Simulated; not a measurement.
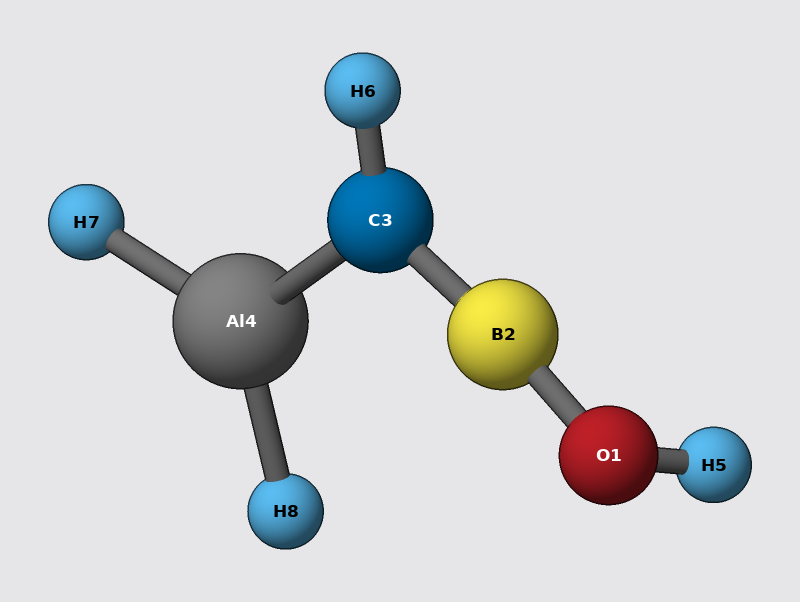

The questions are on Mulliken charges. Computed geometry: PBE0-D4/def2-TZVP optimisation. No frequency run is at hand to confirm it as a minimum. Level of theory: RKS PBE0-D4/def2-TZVP.

Which atom carries the highest charge (most positive or least negative)?

H5 (0.36 e).

And the lowest?

O1 (−0.34 e).

List the Mulliken charges.

```tsv
atom	value (e)
O1	−0.34
B2	0.06
C3	−0.32
Al4	0.31
H5	0.36
H6	0.16
H7	−0.11
H8	−0.11
```

Mulliken values depend strongly on the basis set and can even reverse the polarity of a bond.

The PBE0-D4/def2-TZVP run behind this (8 atoms in its input) took 28 s (wall time) on 2 threads of Arm Neoverse V1. The host was shared, so the time is rough. The program was a development build.
